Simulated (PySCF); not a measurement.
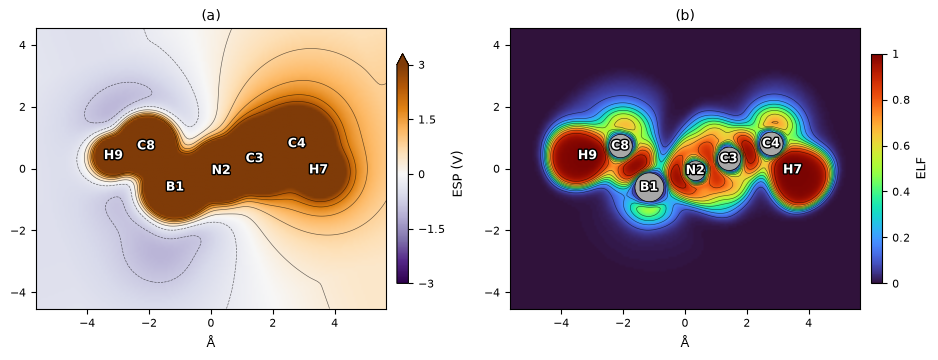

The picture shows: C5H12BN (B(NCMe)Me3). (a) molecular electrostatic potential; (b) ELF on the plane of atoms N2, B1 and C8. Grey discs cover the atomic cores in the ELF map.

Geometry: PBE0-D3(BJ)/def2-SVP.

The calculation used PySCF 2.14.0, wB97X-D/def2-SVPD, SCF density, gas phase.

```csv
atom,x (Å),y (Å),z (Å)
B,-0.0063,0.0047,-0.8331
N,0.0031,-0.0053,0.7549
C,0.0059,-0.0106,1.9051
C,0.0093,-0.0174,3.3522
H,0.5028,0.8892,3.7303
H,0.5498,-0.9002,3.7223
H,-1.0233,-0.0456,3.7289
C,1.5607,0.0120,-1.2681
H,1.6169,0.0225,-2.3694
H,2.1102,-0.8829,-0.9281
H,2.1087,0.9014,-0.9119
C,-0.7987,1.3638,-1.2435
H,-0.8374,1.4266,-2.3442
H,-0.3007,2.2826,-0.8883
H,-1.8427,1.3855,-0.8855
C,-0.7868,-1.3572,-1.2597
H,-1.8311,-1.3917,-0.9040
H,-0.2806,-2.2744,-0.9121
H,-0.8225,-1.4097,-2.3610
```

Q: What does the map show?

A:
- The section cuts through B, N, C and H sites.
- C–N (1.15 Å): the ELF peaks at about 0.85 between the atoms; a short, multiple covalent bond.
- C–C (1.45 Å): the ELF peaks at about 0.95 between the atoms; localised, covalent bonding.
- B–N (1.59 Å): the ELF peaks at about 0.95 between the atoms, as expected for a shared but strongly polarised pair.
- C–B (1.63 Å): the ELF peaks at about 1 between the atoms: a shared electron pair.
- C–H (1.10 Å): the ELF climbs to about 1 towards the hydrogen, as it does in any bond to H (a covalent bond by its length).
- Outside the dense part of the molecule the potential is most negative (−1.1 V) near C8 and C12, which lies off the plane.

The TDDFT wB97X-D/def2-SVPD run behind this (19 atoms in its input) needed 55 s (wall time) on one thread of Arm Neoverse V2, with a peak memory of 1 GiB. The host was shared with other jobs.
